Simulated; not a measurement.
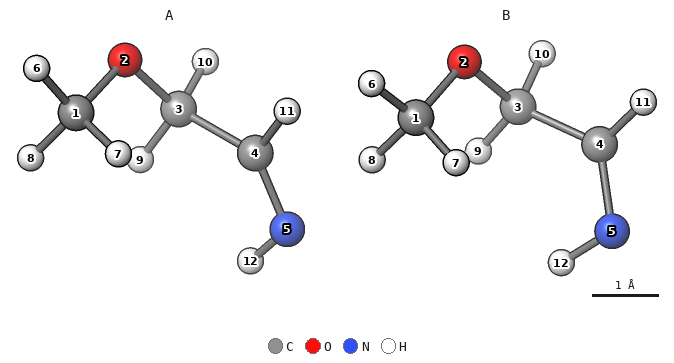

Two geometries of C₃H₇NO (coarse preliminary run), drawn at one scale. One is the start of a relaxation, the other its converged end. Style: ball-and-stick. Shown at a tilt.

Computed with an electronic-structure code, RKS PBE-D4/def2-SVP. Settings: force threshold 0.03 eV/Å; at most 200 steps.

**Which geometry has the lower energy?**

Structure A is the relaxed one. The start comes from a force field. The energy falls by 9.52 kcal/mol in 13 accepted moves (14 points after the start). The largest force component goes from 3.8 to 0.022 eV/Å. The line search rejected the trial step at point 3 of the run, counted from 0. H12 moves most after the best rigid fit: 0.58 Å. By element the largest moves are H 0.58 Å, N 0.27 Å, C 0.20 Å, O 0.10 Å. Among the contacts that change: C4–N5 1.341 → 1.278 Å, C1–O2 1.368 → 1.413 Å, C1–H8 1.157 → 1.118 Å, C4–H11 1.079 → 1.115 Å. Among the angles between lasting bonds that change: C4–C3–H9 116.2° → 109.4°, C3–C4–N5 121.6° → 128.2°, C3–C4–H11 119.1° → 113.7°. Among other motions, groups turn about C3–C4 by about 25°.

The run behind this (12 atoms in its input) took 17 s on 4 threads of Arm Neoverse V1. The command was `dft run in.yaml --threads 4 --pin off --events-out ev --progress --plain --max-ram 10444MiB`. The host was shared, and the program was a development build.
